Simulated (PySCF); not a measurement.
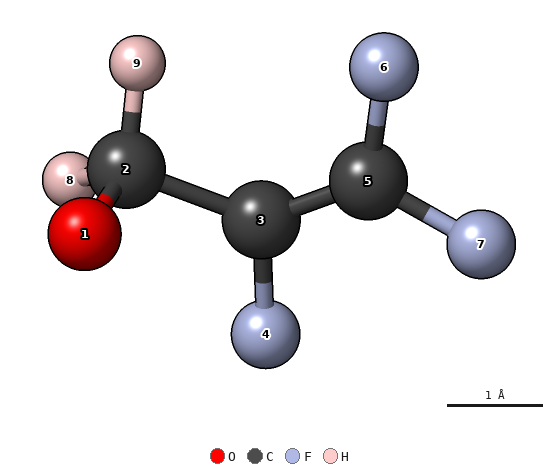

The structure (ball-and-stick view, seen at a tilt; atoms are numbered from 1 in the order of the input). Bond lengths as drawn: C–C 1.33 to 1.55 Å, C–F 1.35 to 1.36 Å, C–H 1.13 Å and C–O 1.30 Å.

## Excited-state calculation, with input and output: C3H2F3O (charge −1)

C3H2F3O, charge −1, computed with TDDFT KT3/def2-SVPD, vertical, gas phase, core orbitals frozen in the response (PySCF 2.14.0).

The geometry comes from this level: GFN2-xTB. It belongs to a series of runs on one base structure; here: KT3/def2-SVPD; 1 states.

## The input
```
{"job": {"kind": "uv", "xc": "KT3", "basis": "def2-SVPD", "nstates": 1, "ntriplets": 0, "tda": false}, "charge": -1, "multiplicity": 1}
O     -1.106995     1.580885    -0.458171
C     -1.026040     0.291707    -0.625560
C     -0.060180    -0.235312     0.463678
F     -0.583442    -0.313303     1.719444
C      1.263002    -0.293693     0.372560
F      1.947446    -0.317809    -0.787050
F      2.165278    -0.364681     1.393817
H     -1.989901    -0.285172    -0.491339
H     -0.595607    -0.056628    -1.612559
```

The first line tells a small driver script what to run in PySCF; the rest is the geometry in Å.

Machine: 1 CPU thread, shared host.

Launch command:
```bash
OMP_NUM_THREADS=1 python <driver script> task.json out
```

## What the program printed
```
coarse grid: 8848 points
cycle   1  E = -495.7003512594  dE =  1.093e+00  |g| = 1.328e+00  |ddm| = 4.144e+00
cycle   2  E = -485.9077546022  dE =  9.793e+00  |g| = 4.306e+00  |ddm| = 2.034e+02
cycle   3  E = -495.8010873227  dE = -9.893e+00  |g| = 1.097e+00  |ddm| = 2.024e+02
cycle   4  E = -496.0161173534  dE = -2.150e-01  |g| = 5.263e-01  |ddm| = 2.824e+00
cycle   5  E = -496.0616626231  dE = -4.555e-02  |g| = 1.886e-01  |ddm| = 1.057e+00
cycle   6  E = -496.0692018626  dE = -7.539e-03  |g| = 7.107e-02  |ddm| = 5.562e-01
cycle   7  E = -496.0702954071  dE = -1.094e-03  |g| = 4.058e-02  |ddm| = 1.563e-01
cycle   8  E = -496.0706579230  dE = -3.625e-04  |g| = 6.586e-03  |ddm| = 1.121e-01
cycle   9  E = -496.0706667884  dE = -8.865e-06  |g| = 2.871e-03  |ddm| = 1.703e-02
final grid: 90392 points
cycle  10  E = -496.2237790315  dE =  2.673e-05  |g| = 3.870e-02  |ddm| = 2.054e-01
cycle  11  E = -496.2227602602  dE =  1.019e-03  |g| = 8.257e-02  |ddm| = 1.823e-01
cycle  12  E = -496.2239751527  dE = -1.215e-03  |g| = 1.541e-02  |ddm| = 1.830e-01
cycle  13  E = -496.2240306995  dE = -5.555e-05  |g| = 1.525e-03  |ddm| = 3.715e-02
cycle  14  E = -496.2240312087  dE = -5.093e-07  |g| = 6.187e-04  |ddm| = 5.262e-03
cycle  15  E = -496.2240312945  dE = -8.573e-08  |g| = 1.973e-04  |ddm| = 1.535e-03
cycle  16  E = -496.2240313025  dE = -7.998e-09  |g| = 5.374e-05  |ddm| = 3.621e-04
cycle  17  E = -496.2240313030  dE = -5.690e-10  |g| = 2.325e-05  |ddm| = 1.151e-04
```

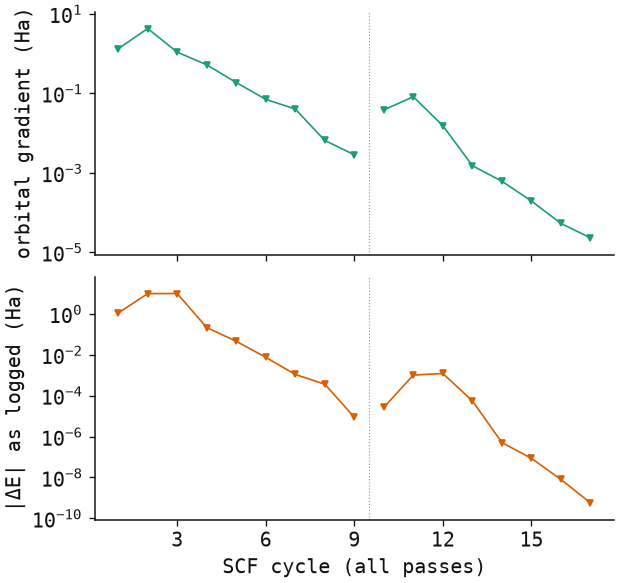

Convergence of the self-consistent field: orbital gradient and size of the energy change against the SCF cycle. The dotted line marks the change from a coarse to the final integration grid. The first 9 cycles use a coarse grid, the final grid takes over at cycle 10, and the field converges after 17 cycles in all.

```
converged SCF energy = -496.2240313030

Static polarisability (au): isotropic 62.452, principal 53.543 55.067 78.747

Singlet excitations
state   eV       nm        f      main configurations
  1   2.6448    468.8   0.00192   H->L 1.00
```

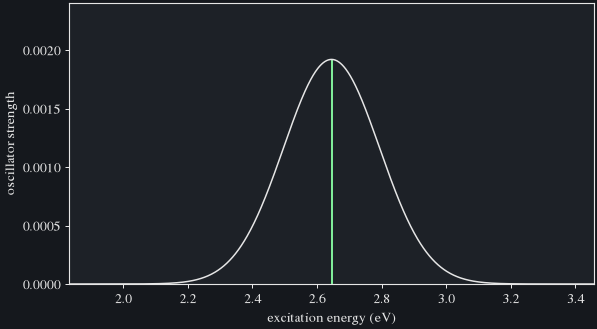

Computed excitations as sticks (degenerate states added up, dark ones marked on the axis), with a Gaussian envelope of 0.35 eV full width at half maximum, scaled to the tallest. Of the 1 states the lowest lies at 2.64 eV (f = 0.002); the strongest line is at 2.64 eV, or 469 nm (f = 0.002).

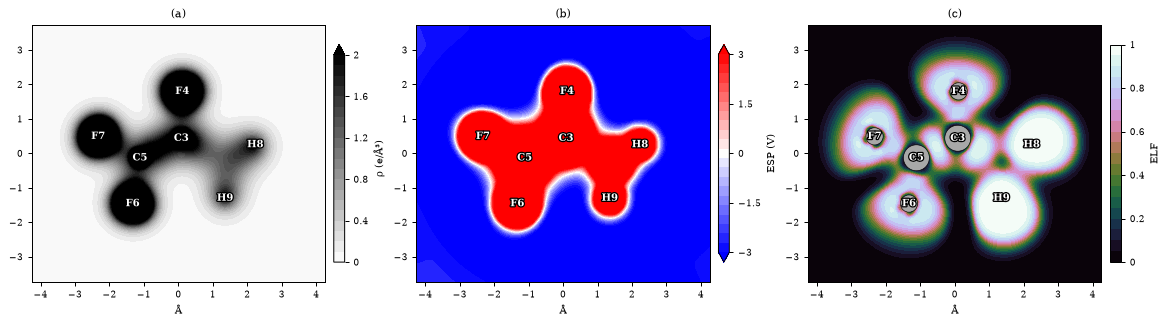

(a) electron density; (b) molecular electrostatic potential; (c) electron localisation function on the plane of atoms C3, C5 and F7. Grey discs, where drawn, cover atomic cores. Atoms in the plane: C, F and H. C–C (1.33 Å): ρ at the midpoint is about 2.3 e/Å³; the ELF peaks at about 0.90 between the atoms (a multiple bond by its length, whose ELF region spreads away from the axis).

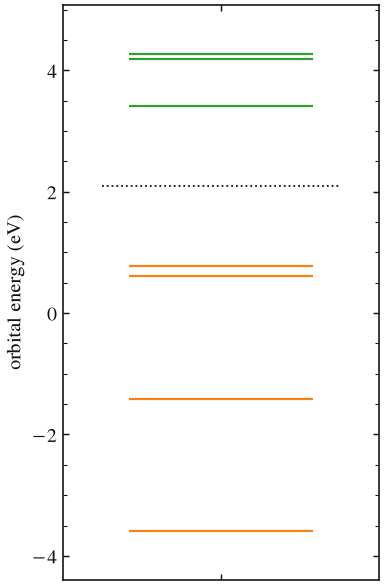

Orbital energies near the frontier; the dotted line parts filled from empty levels, and levels within 0.02 eV of each other stand side by side. Highest filled 0.78 eV, lowest empty 3.41 eV, 2.63 eV apart.

## Results in brief

| quantity | value |
| --- | --- |
| outcome | converged |
| total energy | −496.224031 hartree |
| HOMO | 0.78 eV |
| LUMO | 3.41 eV |
| mean polarisability | 62.45 a.u. |
| lowest excitation | 2.64 eV |
| wall time | 20 s |
| peak memory | 0.48 GiB |

## Remarks

Settings chosen away from the usual ones: KT3/def2-SVPD; 1 states. The highest filled orbital lies above zero: either the extra electron isn't bound at this level, or the self-interaction error of the functional lifts the level.

Hardware used: one thread of Intel Xeon Platinum 8488C. The machine was shared with other jobs.
